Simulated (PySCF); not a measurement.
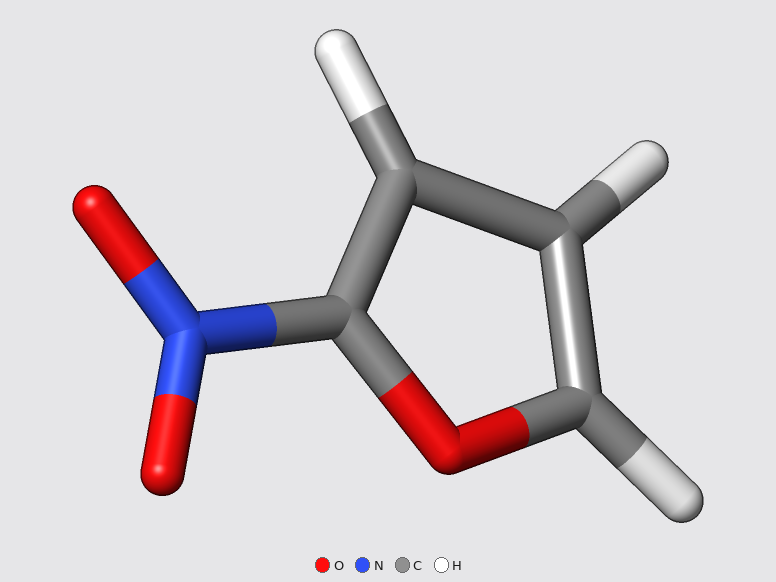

The computed structure is the end point of a PBE0-D3(BJ)/def2-SVP optimisation. No frequency run is at hand to confirm it as a minimum.

Identify the structure.

Formula C₄H₃NO₃. SMILES: `O=[N+]([O-])c1ccco1`. Independent rings (smallest set): 1 of 5 members, 1 of them aromatic. The point group is Cs. All atoms lie on one plane. Coordination: 1 N trigonal planar; 4 C trigonal planar; 1 O bent.

The parts below concern this one geometry. Atoms keep their numbers from picture to picture.

Charges

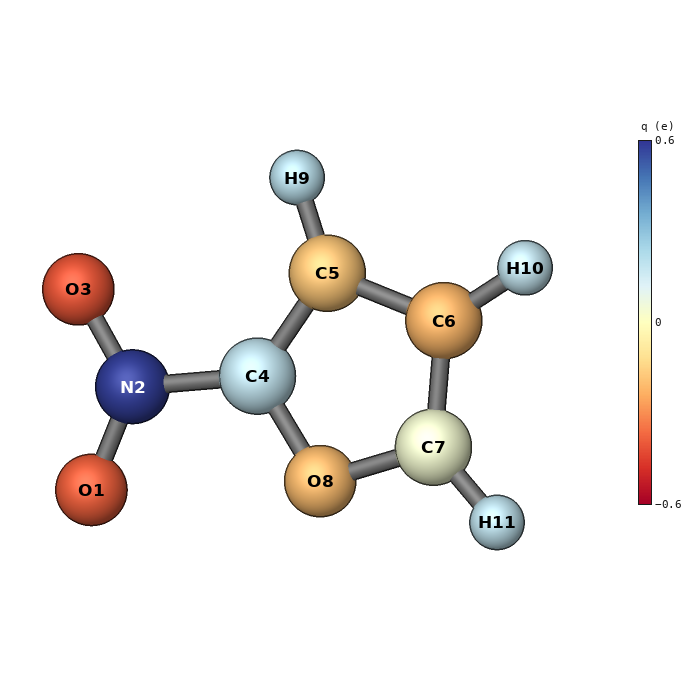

Atoms are coloured by their IAO charges. No frequency run is at hand to confirm it as a minimum. Properties computed with PBE0/aug-cc-pVDZ, gas phase (PySCF 2.14.0).

> Which atom carries the highest charge (most positive or least negative)?

N2 (0.58 e).

> And the lowest?

O3 (−0.40 e).

Give the IAO charges atom by atom.

```csv
atom,value (e)
O1,−0.38
N2,0.58
O3,−0.40
C4,0.19
C5,−0.18
C6,−0.21
C7,0.04
O8,−0.20
H9,0.20
H10,0.18
H11,0.19
```

Dipole moment

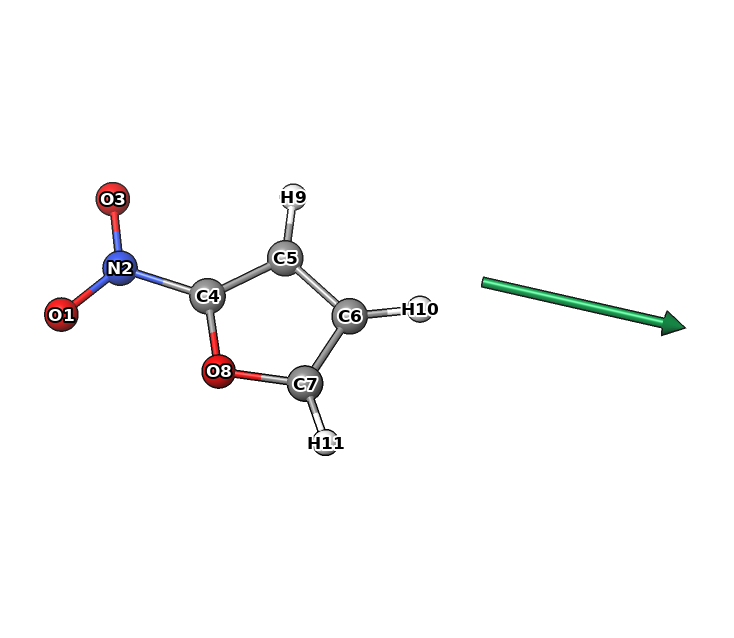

The arrow beside the molecule shows the direction of the dipole moment, from the negative to the positive end (its length means nothing). No frequency run is at hand to confirm it as a minimum. Level of theory: PBE0/aug-cc-pVDZ, gas phase (PySCF 2.14.0).

> Estimate the dipole moment.

5.05 D; it points from the side of O1 to the side of H10 (the outermost atoms at the two ends).

NMR shielding

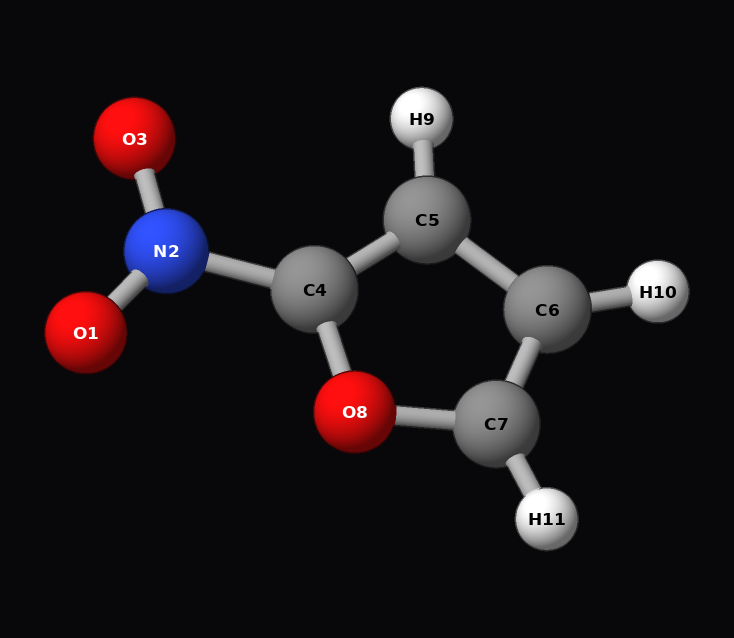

No frequency run is at hand to confirm it as a minimum. Level of theory: GIAO PBE0/def2-TZVP NMR shielding, non-relativistic, gas phase (PySCF 2.14.0). Principal shieldings σ11 ≤ σ22 ≤ σ33, span Ω = σ33 − σ11, skew κ = 3(σiso − σ22)/Ω.

Give the shielding tensors of the N atoms.

| atom | σ11 | σ22 | σ33 | σiso | Ω | κ |
| --- | --- | --- | --- | --- | --- | --- |
| N2 | −261.0 | −127.3 | 53.7 | −111.5 | 314.7 | 0.15 |

Shieldings and span in ppm.

Wall time of the runs with 11 atoms in the input: PBE0/aug-cc-pVDZ NMR shielding, 26 s; PBE0/def2-TZVP NMR shielding, 34 s; PBE0-D3(BJ)/def2-SVP geometry optimisation, 66 s. They ran on one thread of Arm Neoverse V2. This isn't a like-for-like benchmark. The hosts were shared with other jobs, which can slow a run.
